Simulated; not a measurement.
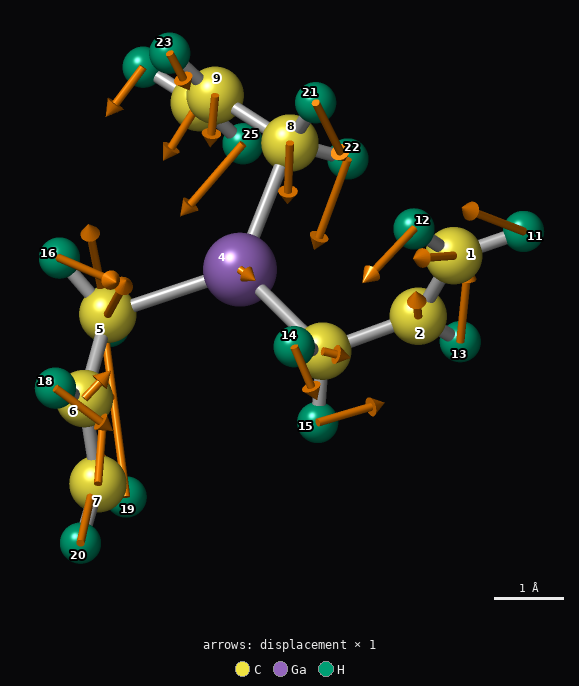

A relaxation of C₉H₁₅Ga. The starting structure is drawn; orange arrows show the displacements, at their true length. The two geometries are superimposed by the best rigid fit.

Style: ball-and-stick. Shown from a free direction.

The start comes from GFN2-xTB.

Level of theory: RKS PBE0-D4/def2-TZVP.

Input file:
```yaml
crystal:
  periodic: [false, false, false]
  atoms:
    - {symbol: C, position_ang: [1.583670, -3.396580, 0.255050]}
    - {symbol: C, position_ang: [1.189850, -2.577680, -0.713490]}
    - {symbol: C, position_ang: [-0.147010, -1.954530, -0.797000]}
    - {symbol: Ga, position_ang: [-0.070200, -0.058080, 0.107910]}
    - {symbol: C, position_ang: [-1.619370, 1.331400, -0.190170]}
    - {symbol: C, position_ang: [-2.722840, 0.680660, -0.925750]}
    - {symbol: C, position_ang: [-2.874290, 0.708370, -2.244570]}
    - {symbol: C, position_ang: [1.574260, 0.463680, 1.308350]}
    - {symbol: C, position_ang: [1.307330, 1.771520, 1.940940]}
    - {symbol: C, position_ang: [1.655870, 2.945350, 1.426910]}
    - {symbol: H, position_ang: [2.575040, -3.815550, 0.281350]}
    - {symbol: H, position_ang: [0.915460, -3.688300, 1.050760]}
    - {symbol: H, position_ang: [1.889770, -2.306950, -1.498000]}
    - {symbol: H, position_ang: [-0.899310, -2.545100, -0.264230]}
    - {symbol: H, position_ang: [-0.475440, -1.820100, -1.831940]}
    - {symbol: H, position_ang: [-1.938960, 1.693430, 0.792170]}
    - {symbol: H, position_ang: [-1.199120, 2.172130, -0.751060]}
    - {symbol: H, position_ang: [-3.434360, 0.126030, -0.321580]}
    - {symbol: H, position_ang: [-2.191820, 1.253670, -2.878290]}
    - {symbol: H, position_ang: [-3.690190, 0.206190, -2.735670]}
    - {symbol: H, position_ang: [1.737370, -0.325830, 2.047270]}
    - {symbol: H, position_ang: [2.445030, 0.505450, 0.645760]}
    - {symbol: H, position_ang: [0.760390, 1.743540, 2.878110]}
    - {symbol: H, position_ang: [1.426560, 3.875180, 1.918840]}
    - {symbol: H, position_ang: [2.202280, 3.012100, 0.498330]}
basis:
  gaussian: {orbitals: def2-TZVP}
hamiltonian: {xc: pbe0, dispersion: d4}
relax: {f_tol: 0.005, max_steps: 150}
```

Command:
```bash
dft run in.yaml --threads 4 --pin off --events-out ev --progress --plain --max-ram 46080MiB --backend cuda --devices 0, --max-vram 37GiB
```

Which element moves most?

Hydrogen: up to 2.60 Å, against 1.74 Å for carbon.

Describe the change and its energy.

After 68 accepted moves (72 points after the start) the energy has fallen by 33.2 kJ/mol. Largest force component: 0.92 eV/Å at the start, 0.004 eV/Å at the end. The line search rejected the trial steps at points 11, 16, 22, 28 of the run, counted from 0. H19 moves most after the best rigid fit: 2.60 Å. By element the largest moves are H 2.60 Å, C 1.74 Å, Ga 0.32 Å. Near-neighbour distances that change, for instance: Ga4–C7 3.740 → 2.944 Å, C3–Ga4 2.103 → 1.994 Å, Ga4–C5 2.102 → 1.995 Å, C6–C7 1.328 → 1.342 Å. Bond angles that change, for instance: Ga4–C5–C6 109.3° → 89.2°, Ga4–C5–H16 107.8° → 117.3°, Ga4–C8–C9 108.8° → 113.6°. Among other motions, groups turn about Ga4–C5 by about 85°, C3–Ga4 by about 80°. The run took about 140 s of wall time on a shared GPU.

Hardware: one NVIDIA H100 GPU, with 4 threads of AMD EPYC 7R13. The host and GPU were shared with other jobs. The program was a development build.
